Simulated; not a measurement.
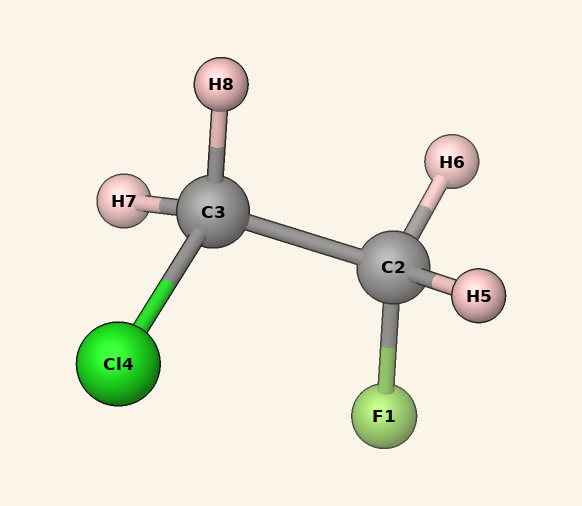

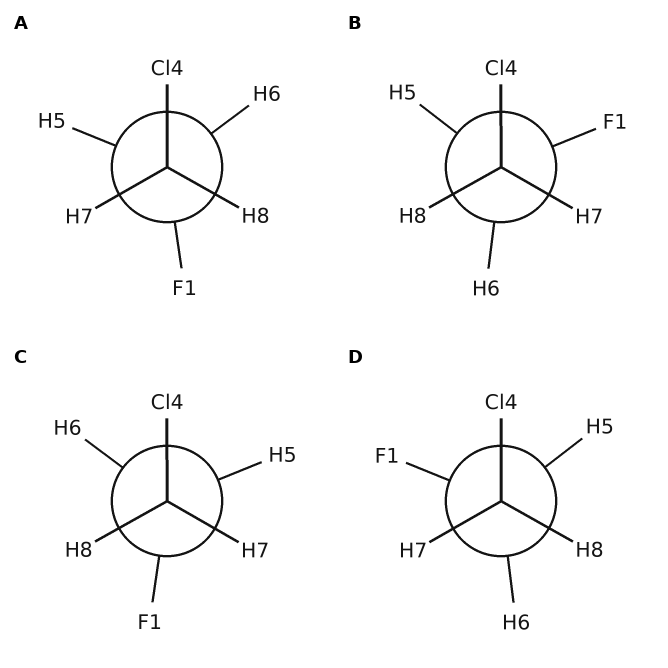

Depth is shown by fading: the farther an atom, the more it takes the colour of the background. Bonds that would overlap in a projection are set slightly apart. The computed structure is the end point of a PBE0-D4/def2-TZVP optimisation. No frequency run is at hand to confirm it as a minimum.

**Which Newman projection shows the view along C3–C2, with C3 in front?**

B. The torsion angle Cl4–C3–C2–F1 is 68°, synclinal (gauche).

The PBE0-D4/def2-TZVP run behind this (8 atoms in its input) took 20 s on 2 threads of Arm Neoverse V2. The host was shared, so the time is rough. The program was a development build.
